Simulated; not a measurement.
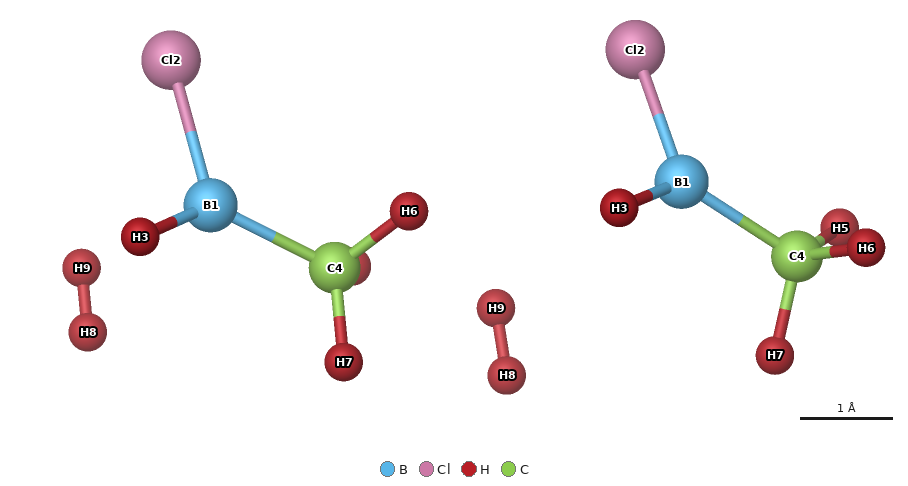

Two geometries of CH6BCl, drawn at one scale. One is the start of a relaxation, the other its converged end. Style: ball-and-stick. Shown at a tilt.

Method: RKS PBE0-D4/cc-pVDZ. Set-up: no spin polarisation; force threshold 0.03 eV/Å; at most 50 steps.

Which geometry has the lower energy?

The right one is the relaxed one. The run was meant to prepare an end point of a later path (reaction) calculation, from a guessed geometry; whether the relaxed structure still is that end point isn't judged here. H9 moves most after the best rigid fit: 0.64 Å. Largest moves by element: H 0.64 Å, B 0.32 Å, Cl 0.16 Å, C 0.15 Å. Some distances before and after: B1–Cl2 1.829 → 1.765 Å, H8–H9 0.720 → 0.762 Å, C4–H5 1.105 → 1.099 Å. Bond angles that change, for instance: B1–C4–H7 113.8° → 110.1°, H3–B1–C4 126.5° → 123.0°, B1–C4–H5 111.8° → 115.0°. Among other motions, groups turn about B1–C4 by about 35°. After 16 accepted moves (18 points after the start) the energy has fallen by 3.99 kcal/mol. The largest force component goes from 1.6 to 0.014 eV/Å. The line search rejected the trial steps at points 11, 17 of the run, counted from 0. The forces were under the threshold at step 15 (counted from 0), but the run went on from there.

Limits of the set-up: the start holds two separate molecules, 2.2 Å apart at their closest, whose relative position is a soft coordinate.

Time and hardware: the PBE0-D4/cc-pVDZ relaxation behind this (9 atoms in its input) took 55 s (wall time) on one thread of Arm Neoverse V1, with a peak memory of 0.14 GiB. Command: `dft run input.yaml --threads 1 --pin off --max-ram 2048MiB --backend cpu --events-out ev --progress --plain --runs-dir out`. The host was shared, and the program was a development build.
